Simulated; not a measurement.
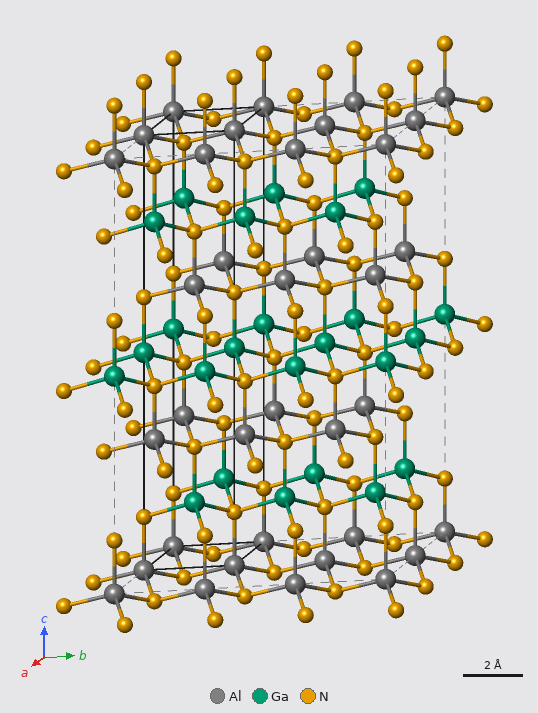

Crystal structure, ball-and-stick style, seen slightly off an axis. The structure is repeated 2×3×1 times; solid lines mark one conventional unit cell. A few atoms beyond the faces are included.

AlGaN₂, space group R3m (No. 160), a = 3.14 Å, b = 3.14 Å, c = 15.36 Å, α = 90.00°, β = 90.00°, γ = 120.00°.

Electronic-structure method: difference of finished runs, DFT, r2SCAN, plane waves, PAW. Parameters: a basis cut at 500 eV.

**What is the band gap, if any?**

An insulator at this level, with a gap of 3.21 eV.

Its origin is a structure type filled with these elements by a generator (whether the compound takes this form wasn't checked). Earlier steps of the study may have refined or changed the cell and positions. It was run through an electronic-structure code as a DFT input.
